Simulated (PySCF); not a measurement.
**C4H8F2Si2: density, localisation and related maps**

```yaml
atoms:
  - { symbol: F, position_ang: [0.5660, -1.5671, -1.3517] }
  - { symbol: C, position_ang: [-0.5105, -1.3346, -0.4997] }
  - { symbol: Si, position_ang: [-1.4017, 0.2768, -1.0557] }
  - { symbol: C, position_ang: [-0.2429, 1.7041, -0.6500] }
  - { symbol: C, position_ang: [0.8477, 1.6280, 0.1147] }
  - { symbol: Si, position_ang: [1.4662, 0.0836, 0.9962] }
  - { symbol: C, position_ang: [0.0455, -1.2099, 0.9085] }
  - { symbol: F, position_ang: [-0.9961, -0.7892, 1.7310] }
  - { symbol: H, position_ang: [-1.1550, -2.2163, -0.5970] }
  - { symbol: H, position_ang: [-1.5831, 0.1745, -2.5074] }
  - { symbol: H, position_ang: [-2.6744, 0.3743, -0.3395] }
  - { symbol: H, position_ang: [-0.5007, 2.6615, -1.0931] }
  - { symbol: H, position_ang: [1.4434, 2.5242, 0.2593] }
  - { symbol: H, position_ang: [2.6512, -0.4847, 0.3526] }
  - { symbol: H, position_ang: [1.6849, 0.3696, 2.4174] }
  - { symbol: H, position_ang: [0.3517, -2.1858, 1.3031] }
```

Geometry: GFN2-xTB.

All numbers below come from wB97X-D/def2-SVPD, SCF density, gas phase in PySCF.

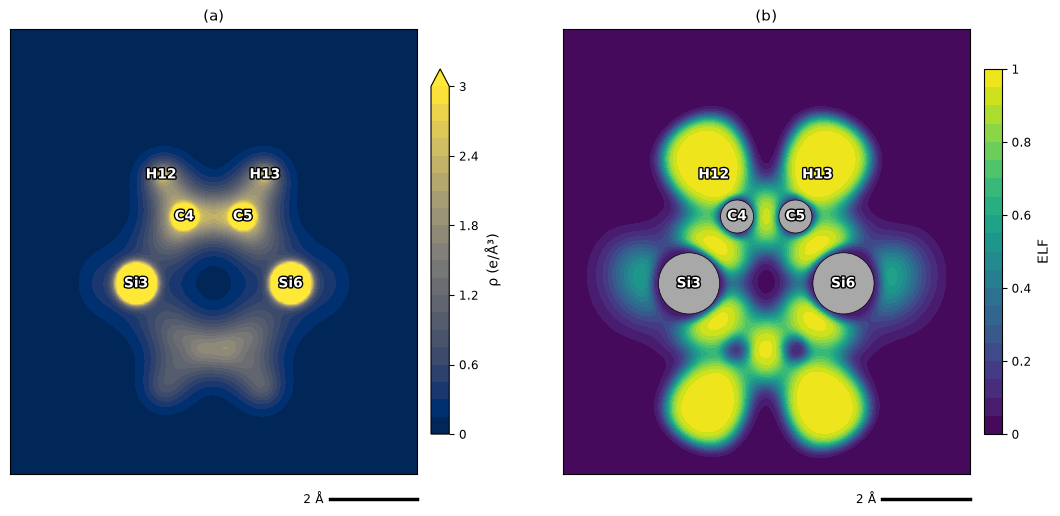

Figure 1. (a) total electron density; (b) ELF on the plane of atoms Si6, C5 and H13. Grey discs cover the atomic cores in the ELF map.

Read the bonding off the picture.

- Atoms in the plane: Si, C and H.
- C–C (1.33 Å): the density is about 2.3 e/Å³ at the midpoint; the ELF peaks at about 0.90 between the atoms (a multiple bond).
- C–Si (1.88 Å): ρ is about 0.96 e/Å³ halfway; the ELF peaks at about 1 between the atoms, as expected for a shared electron pair.
- C–H (1.09 Å): ρ is about 2 e/Å³ halfway; the ELF climbs to about 1 towards the hydrogen, as it does in any bond to H: a covalent bond by its length.

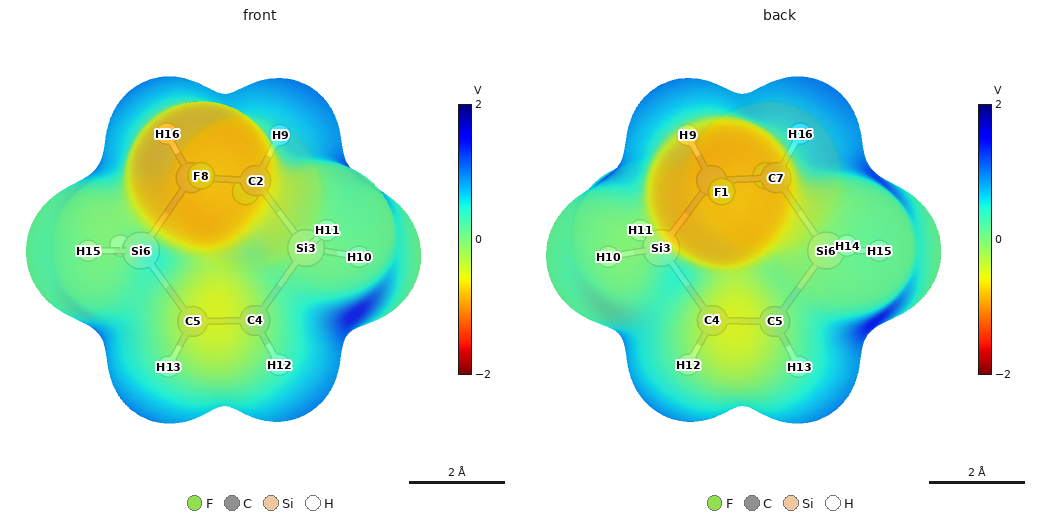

Figure 2. The molecular electrostatic potential painted on the density surface at 0.002 e/bohr³, seen from the front and from behind; red is negative and blue positive.

Describe the electrostatic potential map.

The most negative region (about −0.9 V) lies over F1 and F8, the most positive (about +1.5 V) over Si3 and Si6.

The TDDFT wB97X-D/def2-SVPD run behind this (16 atoms in its input) took 84 s on one thread of Arm Neoverse V1, with a peak memory of 1 GiB. The host was shared with other jobs, which can slow a run.
